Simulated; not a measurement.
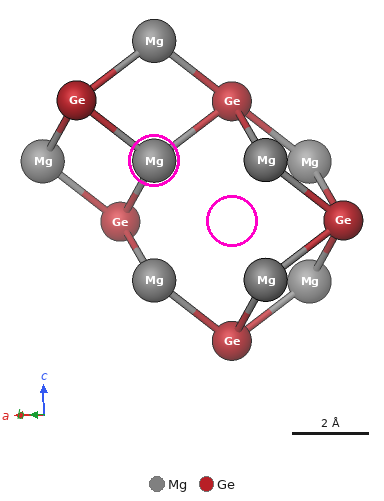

Perfect Mg2Ge. A ball-and-stick model of the atoms within 4.6 Å of one point, in a slice 4.2 Å thick across the line of sight, seen from a free direction.

Computed with an electronic-structure code, DFT, PBEsol, PAW, plane waves. Set-up: plane-wave cutoff 420 eV; k-point mesh 1 × 1 × 1; mesh shifted by (0.25, 0.25, 0.25); collinear spin. Fermi-Dirac smearing of 0.01 eV. A uniform background neutralises the charged cell. The axes drawn are those of the host's conventional cell.

A magnesium atom is replaced by carbon and an extra magnesium atom is put between the host's atoms (an interstitial), the two sites 2.8 Å apart at the ringed places, in charge state −1. The supercell has 96 sites, and the atoms are relaxed at the host's cell.

### Predict the relaxed surroundings of the defect.

In the host the Mg atom has 4 Ge at 2.76 Å, 6 Mg at 3.18 Å; the C atom ends with 2 Ge at 2.02 to 2.03 Å, 2 Mg at 2.06 to 2.07 Å. The Mg atom starts at a place that has, in the undisturbed host, about 8 Mg at 2.76 Å, 6 Ge at 3.18 Å around it and ends with 1 C at 2.07 Å. Of the host's atoms, a magnesium atom moves furthest from its site, by 0.50 Å. The C atom itself moves about 1.67 Å from where it was put, the exact value depending on how a shift of the host is counted. The Mg atom itself moves about 0.24 Å from where it was put, the exact value depending on how a shift of the host is counted. The cell's net moment is 0.99 μB.

The relaxed defect, seen from the same direction:

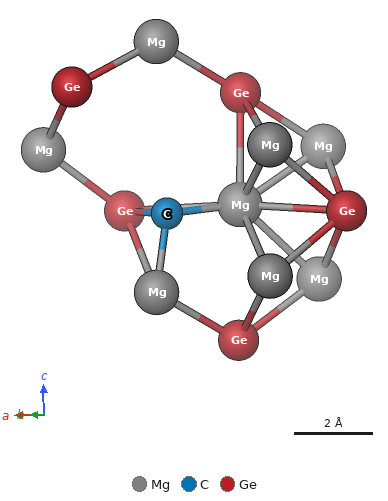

Limits of the set-up: the cell is charged, on a uniform background, and energies carry no finite-size correction.

Timing: the PBEsol relaxation behind this (97 atoms in its input) needed 67 s of wall time on one NVIDIA GB300 GPU, with 8 threads of Arm Neoverse V2. Launch command: `dft run in.yaml --threads 8 --pin off --max-ram 118750MiB --runs-dir r --events-out ev --progress --plain --backend cuda --devices 0,`. The machine was shared with other jobs. The program was a development build.
